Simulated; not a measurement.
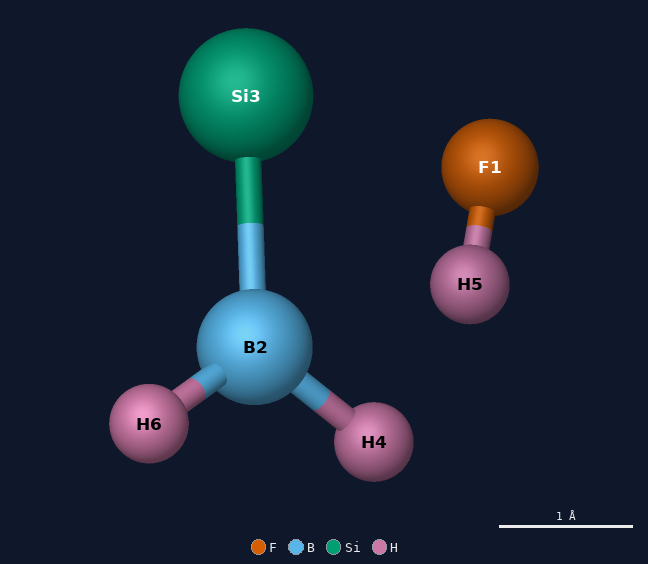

State: neutral, doublet. The computed structure is the end point of a PBE0-D4/def2-TZVP optimisation. No frequency run is at hand to confirm it as a minimum.

### Describe the coordination of atom 2.

B2 has 3 neighbours (Si3 at 1.95, H4 at 1.23, H6 at 1.20 Å); the arrangement is trigonal planar.

Time and hardware: the PBE0-D4/def2-TZVP run behind this (6 atoms in its input) took 25 s on 2 threads of Arm Neoverse V2. The host was shared with other jobs. The program was a development build.
